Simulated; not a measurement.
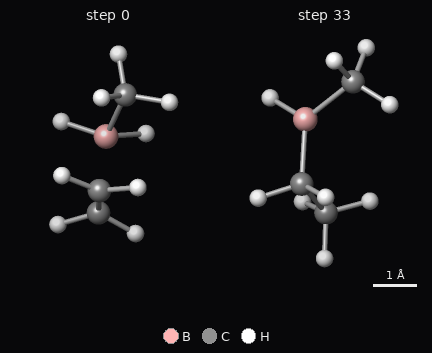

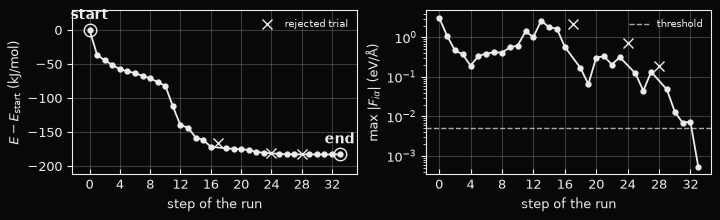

First and last geometry of a relaxation of C₃H₉B (started from a transition state, displaced along its imaginary mode), with the history of the run. A ball-and-stick model, seen from a free direction.

Computed with RKS PBE0-D4/def2-TZVP.

Input
```yaml
crystal:
  periodic: [false, false, false]
  atoms:
    - {symbol: B, position_ang: [-0.409531, -0.551082, 0.288770]}
    - {symbol: C, position_ang: [0.687524, -1.093316, -0.725158]}
    - {symbol: H, position_ang: [-1.561608, -0.871604, -0.046436]}
    - {symbol: H, position_ang: [-0.087075, -1.107560, 1.365903]}
    - {symbol: C, position_ang: [-0.629034, 1.158607, 0.898420]}
    - {symbol: C, position_ang: [0.105901, 1.132911, -0.188265]}
    - {symbol: H, position_ang: [1.689295, -1.035032, -0.276943]}
    - {symbol: H, position_ang: [0.764812, -0.555587, -1.701207]}
    - {symbol: H, position_ang: [0.368865, -2.107261, -0.901389]}
    - {symbol: H, position_ang: [-0.164914, 1.283026, 1.872053]}
    - {symbol: H, position_ang: [-1.684839, 1.429819, 0.813341]}
    - {symbol: H, position_ang: [1.222113, 1.132758, -0.188863]}
    - {symbol: H, position_ang: [-0.301412, 1.184222, -1.210125]}
basis:
  gaussian: {orbitals: def2-TZVP}
hamiltonian: {xc: pbe0, dispersion: d4}
relax: {f_tol: 0.005, max_steps: 200}
```

Did the run converge, and what did it change?

Answer. It converged. H4 moves most after the best rigid fit: 2.18 Å. By element the largest moves are H 2.18 Å, B 0.93 Å, C 0.47 Å. Among the contacts that change: B1–H4 1.255 → 2.729 Å, H4–C5 2.377 → 1.093 Å, B1–C5 1.828 → 2.490 Å, B1–C6 1.825 → 1.563 Å. New bonds form: H4–C5 (2.38 → 1.09 Å). Bonds break: B1–H4 (1.25 → 2.73 Å). Among the angles between lasting bonds that change: C5–C6–H13 124.1° → 108.4°, C5–C6–H12 124.1° → 109.0°, B1–C2–H9 102.8° → 114.2°. The energy falls by 182.7 kJ/mol in 30 accepted moves (33 points after the start). The largest force component goes from 3.2 to 0.00053 eV/Å. The line search rejected the trial steps at points 17, 24, 28 of the run, counted from 0.

Timing: the PBE0-D4/def2-TZVP run behind this (13 atoms in its input) needed 72 s (wall time) on 4 threads (processor not recorded). The program was a development build.
